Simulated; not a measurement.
# Layer-resolved density of states of Si/Nb(110)

The density of states of Si/Nb(110), projected onto the atoms of each layer (PBE, 6 × 6 k-points in the plane). Symbols along the top name the layers, the dashed line is the Fermi level. The brightest or darkest 1 % of values share one colour.

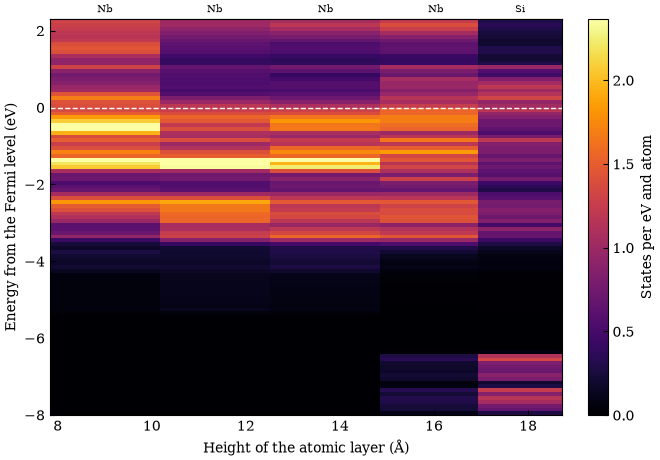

Within 1 eV of the Fermi level the Nb layer at 9.0 Å has the most states, 1.47 per eV and atom, and the Si layer at 17.8 Å the fewest, 0.90. There is one Si atom to 15.4 Å² of surface. Si sits on the upper face alone, in hollows; whether it would rather sit elsewhere isn't told here. The lower face is bare. Only some of the empty bands were computed, so the map stops below the last of them and may lack states near its top.

Measured cost: 5.5 min on 4 threads of Arm Neoverse V2, shared host (relaxation of atoms and DOS, PBE, Nb8Si, 18 atoms, k-mesh 6×6×1, cutoff 420 eV).
